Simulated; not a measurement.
**Atomic calculation for Rb (charge +4.5)**

System: Rb with charge +4.5 in the configuration [Ar] 3d10 4s2 4p2.5 (both spins equally filled).
Method: scalar-relativistic Kohn-Sham, r2SCAN, spin-polarised, spherical densities, finite nucleus (the in-house radial solver).

## The input
```
Z 37
configuration [Ar] 3d10 4s2 4p1.25 4p1.25
relativity scalar-relativistic
functional r2scan,r2scan
spin polarised
nucleus finite rms 4.2036 fm
c 137.035999084
```

Energies in input and log are in hartree, lengths in bohr (the nuclear radius in fm).

Hardware: 1 CPU thread, shared host.

## Output
```
1s      1   1.0000        -556.17697061
2s      1   1.0000         -76.65378595
2p      1   3.0000         -68.13326159
3s      1   1.0000         -13.46010863
3p      1   3.0000         -10.69271791
3d      1   5.0000          -6.13231401
4s      1   1.0000          -3.19296933
4p      1   1.2500          -2.49745028
1s      2   1.0000        -556.17697061
2s      2   1.0000         -76.65378595
2p      2   3.0000         -68.13326159
3s      2   1.0000         -13.46010863
3p      2   3.0000         -10.69271791
3d      2   5.0000          -6.13231401
4s      2   1.0000          -3.19296933
4p      2   1.2500          -2.49745028
Etot -2975.839188772848
Ekin 3048.045427312731
Encl -7099.276140311194
Eh 1174.5800663614036
Exc -99.18854213578928
err 1.9414507532903662e-06
it 12
```

## Orbitals

```
orbital  occupation  energy (eV)  ⟨r⟩ (bohr)  outer maximum (bohr)
1s down           1     −15134.3     0.04030                0.0263
  1s up           1     −15134.3     0.04030                0.0263
  2s up           1      −2085.9      0.1777                 0.149
2s down           1      −2085.9      0.1777                 0.149
2p down           3      −1854.0      0.1551                 0.120
  2p up           3      −1854.0      0.1551                 0.120
  3s up           1     −366.268      0.5087                 0.450
3s down           1     −366.268      0.5087                 0.450
  3p up           3     −290.964      0.5169                 0.446
3p down           3     −290.964      0.5169                 0.446
3d down           5     −166.869      0.5217                 0.394
  3d up           5     −166.869      0.5217                 0.394
4s down           1      −86.885       1.352                  1.22
  4s up           1      −86.885       1.352                  1.22
4p down        1.25      −67.959       1.490                  1.33
  4p up        1.25      −67.959       1.490                  1.33
```

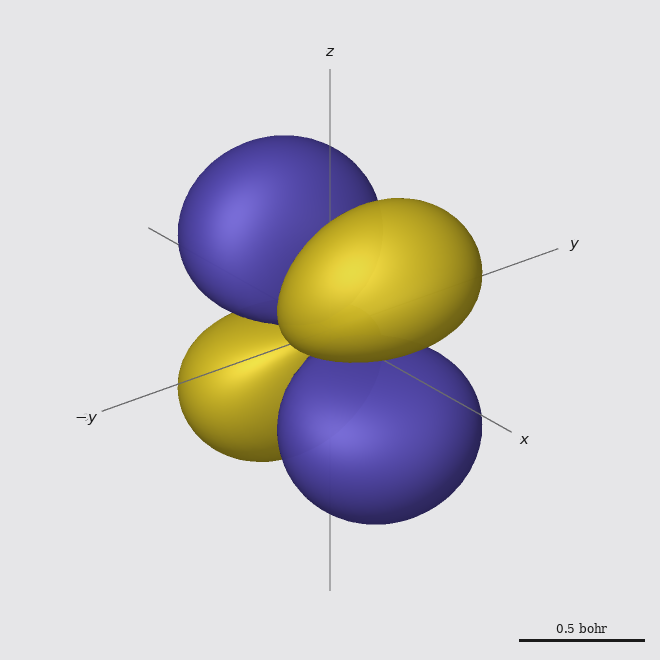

Fig. 1: The 3d(xz) orbital. The radial function comes from the spherical calculation and is multiplied by a real spherical harmonic; the overall sign is chosen so that the largest lobe of P(r) is positive; at the scalar-relativistic level it is the large component. The surface of constant |ψ| that holds about 80 % of the electron is drawn, yellow where ψ is positive and blue where it is negative. It has the nodal planes xy and yz and no radial node. The maximum of P² lies at 0.394 bohr, ⟨r⟩ = 0.522 bohr, 90 % of the charge lies within 0.847 bohr, and the eigenvalue is −166.9 eV, with 10 electrons in the shell.

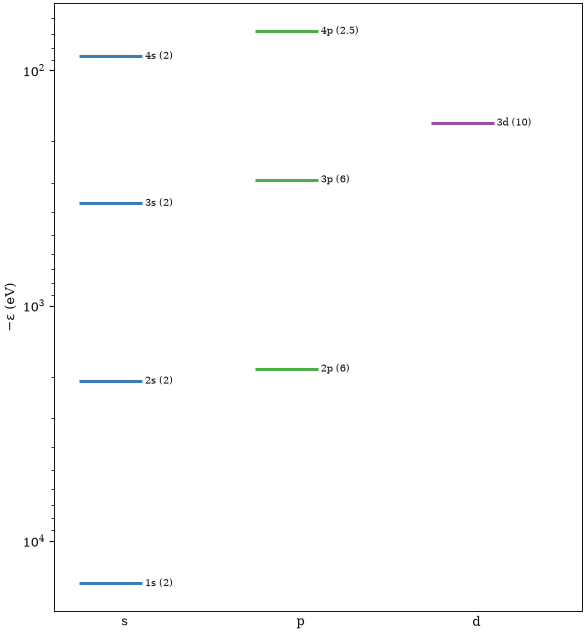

Fig. 2: All occupied levels, on a logarithmic scale of binding energy, are drawn by angular momentum (occupations in brackets). The highest occupied level is 4p at −68.0 eV. The highest 5 occupied levels, from the top down, are 4p (−68.0 eV), 4s (−86.9 eV), 3d (−166.9 eV), 3p (−291.0 eV), 3s (−366.3 eV).

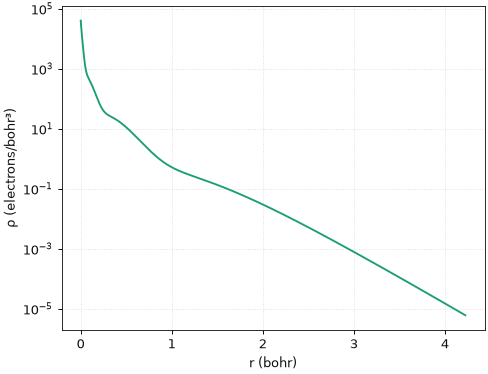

Fig. 3: The electron density ρ(r) on a logarithmic scale. The density falls from 40000 electrons/bohr³ at the inner end (r = 0.0014 bohr) to 0.001 at r = 2.94 bohr, a common measure of the size of an atom or ion. The steps in the slope mark the shells; the radial density has its minima at 0.058 and 0.26 bohr.

## Summary

| quantity | value |
| --- | --- |
| outcome | converged |
| total energy | −2975.8392 hartree |
| kinetic energy | 3048.0454 hartree |
| electron–nucleus energy | −7099.2761 hartree |
| Hartree energy | 1174.5801 hartree |
| exchange–correlation energy | −99.188542 hartree |
| radius at density 0.001 e/bohr³ | 2.94 bohr |
| SCF iterations | 12 |

Cost: the run behind this took 0.16 s (wall time) on one thread (processor not recorded).
